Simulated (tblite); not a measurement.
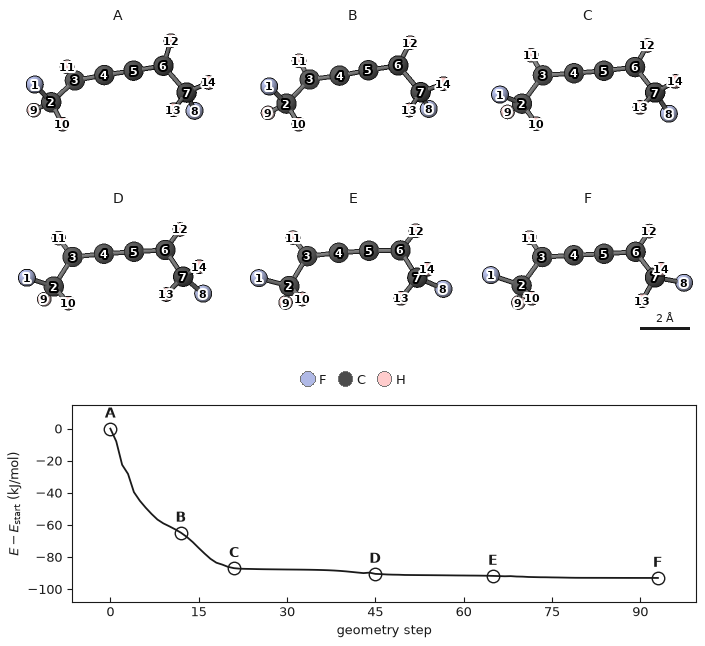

Frames of a relaxation of C6H6F2, marked on the history of the run. The picture is a ball-and-stick view, seen from a free direction.

Level of theory: GFN2-xTB geometry optimisation, gas phase in tblite. 

**Describe the path.**

The energy falls by 93.0 kJ/mol in 93 geometry steps. The atom that moves furthest after the best rigid fit is F8 (1.05 Å). By element the largest moves are F 1.05 Å, H 0.98 Å, C 0.41 Å. Among the contacts that change: C7–H13 1.141 → 1.094 Å, C2–H10 1.124 → 1.095 Å, C3–H11 1.108 → 1.082 Å, C2–C3 1.471 → 1.496 Å. Bond angles that change, for instance: C6–C7–H13 105.9° → 112.1°, F8–C7–H14 112.0° → 106.2°, C7–C6–H12 120.2° → 115.6°. Among other motions, groups turn about C6–C7 by about 70°, C2–C3 by about 60°. From step 0 to 12: H12 moves most (0.42 Å), energy −64.8 kJ/mol. From step 12 to 21: H atoms move most (0.40 Å), energy −22.1 kJ/mol. From step 21 to 45: H13 moves most (0.35 Å), energy −3.55 kJ/mol. From step 45 to 65: H13 moves most (0.36 Å), energy −1.26 kJ/mol. From step 65 to 93: F8 moves most (0.35 Å), energy −1.28 kJ/mol.

```
step  E − E(0), kJ/mol
   0              0.00
   1             -7.92
   2            -22.52
   3            -28.21
   4            -39.53
   5            -44.89
   6            -49.23
   7            -53.14
   8            -56.63
   9            -59.01
  10            -60.80
  14            -70.67
  19            -84.67
  23            -87.34
  27            -87.61
  32            -87.80
  36            -88.07
  41            -89.26
  45            -90.46
  49            -91.00
  54            -91.27
  58            -91.41
  62            -91.53
  67            -91.95
  71            -92.39
  76            -92.70
  80            -92.91
  84            -92.94
  89            -92.98
  93            -92.99
```

Time and hardware: the GFN2-xTB geometry optimisation behind this (14 atoms in its input) took 0.83 s of wall time on one thread of Arm Neoverse N1, with a peak memory of 0.18 GiB. The host was shared with other jobs, which can slow a run.
